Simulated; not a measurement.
# B2WO5: from a guess to a relaxed structure

The task: take a trial cell of B2WO5 to zero force and stress.

Method: DFT PBE, scalar-relativistic, plane waves, PAW.

## Step 1: The structure to begin with

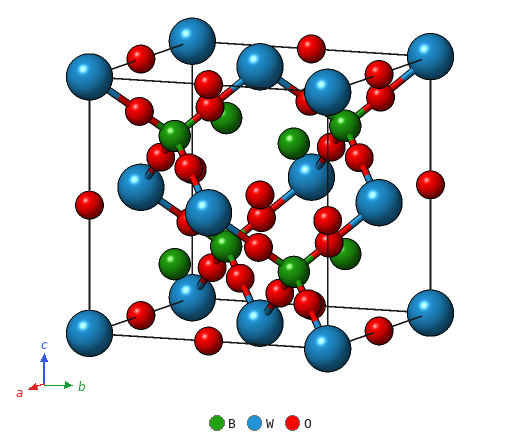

The starting structure, seen slightly off an axis (boron green, tungsten blue, oxygen red). Atoms on the faces are drawn again on the opposite ones. The cell drawn here is the conventional one.

As a file:

```
CELL_PARAMETERS angstrom
0.00000 3.52093 3.52093
3.52093 0.00000 3.52093
3.52093 3.52093 0.00000
ATOMIC_POSITIONS crystal
B 0.25000 0.25000 0.25000
B 0.75000 0.75000 0.75000
W 0.00000 0.00000 0.00000
O 0.85360 0.85360 0.85360
O 0.85360 0.85360 0.43921
O 0.85360 0.43921 0.85360
O 0.43921 0.85360 0.85360
O 0.50000 0.50000 0.50000
```

The cell is invented: random cell by space group and Wyckoff sites (F-43m, No. 216). Lengths come from tabulated atomic sizes and are only a guess.

## Step 2: Probe: one point on a coarse mesh

Input file input.yaml:

```yaml
crystal:
  lattice:
    - [0.0, 3.52093384, 3.52093384]
    - [3.52093384, 0.0, 3.52093384]
    - [3.52093384, 3.52093384, 0.0]
  atoms:
    - { symbol: B, position: [0.25, 0.25, 0.25] }
    - { symbol: B, position: [0.75, 0.75, 0.75] }
    - { symbol: W, position: [0.0, 0.0, 0.0] }
    - { symbol: O, position: [0.8535974, 0.8535974, 0.8535974] }
    - { symbol: O, position: [0.8535974, 0.8535974, 0.43920781] }
    - { symbol: O, position: [0.8535974, 0.43920781, 0.8535974] }
    - { symbol: O, position: [0.43920781, 0.8535974, 0.8535974] }
    - { symbol: O, position: [0.5, 0.5, 0.5] }
basis:
  ecutwfc: 420
kpoints:
  mp_grid: { grid: [4, 4, 4] }
hamiltonian:
  xc: pbe
scf:
  occupations: { method: gaussian, width: 0.1 }
  lower_state_search: "off"
output:
  forces: true
  stress: true
  eigenvalues: true
```

Launch:

```bash
$ dft run input.yaml --threads 1 --pin off --max-ram 2048MiB --backend cpu --events-out ev --progress --plain --runs-dir out
```

The program printed, cut to the lines that bear on the results:

```text
Warning: RAYON_NUM_THREADS=1 ignored (pool sized by the plan → 1); use --threads N
[...]
Pseudopotentials: kind: paw
Pseudopotential: B, paw, valence charge 3, recommended cutoff 420 eV (normal), B.paw
Pseudopotential: W, paw, valence charge 14, recommended cutoff 420 eV (normal), W.paw
Pseudopotential: O, paw, valence charge 6, recommended cutoff 420 eV (normal), O.paw
Functional definition: PBE
[...]
Crystal: 8 atoms, lattice volume = 87.298 Å³
Basis set: ecut = 420 eV, 1687 PW (Γ), exchange–correlation on 72×72×72 points (8 copies of the dense FFT grid, shifted against one another)
Bands: 33, of which v1, the nominal top of the filled ones, is band 25 counted from 1 (24 counted from 0)
Symmetry: 24 space group operations
[...]
Entropy (-TS):   -0.005324 eV (-0.666 meV/atom)
Fermi energy:    8.032461 eV
[...]
--- Forces (eV/Å), atoms counted from 1 ---
  atom   1  B     -0.00000000     0.00000000    -0.00000000
  atom   2  B     -0.00000000     0.00000000     0.00000000
  atom   3  W     -0.00000000     0.00000000     0.00000000
  atom   4  O      6.64915984     6.64915984     6.64915984
  atom   5  O     -6.64915984    -6.64915984     6.64915984
  atom   6  O     -6.64915984     6.64915984    -6.64915984
  atom   7  O      6.64915984    -6.64915984    -6.64915984
  atom   8  O      0.00000000    -0.00000000     0.00000000
[...]
--- Stress (GPa, compression-positive) ---
       37.008704      -0.000000      -0.000000
       -0.000000      37.008704       0.000000
       -0.000000       0.000000      37.008704
  P = ⅓ Tr σ = 37.0087 GPa (370.087 kbar)
--- Band table (eV; the first three rows and the last of 8) ---
[...]
```

Run time: 1.4 s. Hardware: 1 thread of Intel Xeon 6975P-C (Granite Rapids), shared host; peak memory 0.42 GiB.

From the probe: pressure 37.0 GPa, largest force 11.52 eV/Å, gap on this mesh 0.17 eV. A cheap, loose relaxation comes first.

(Continued in part 2 of 3.)
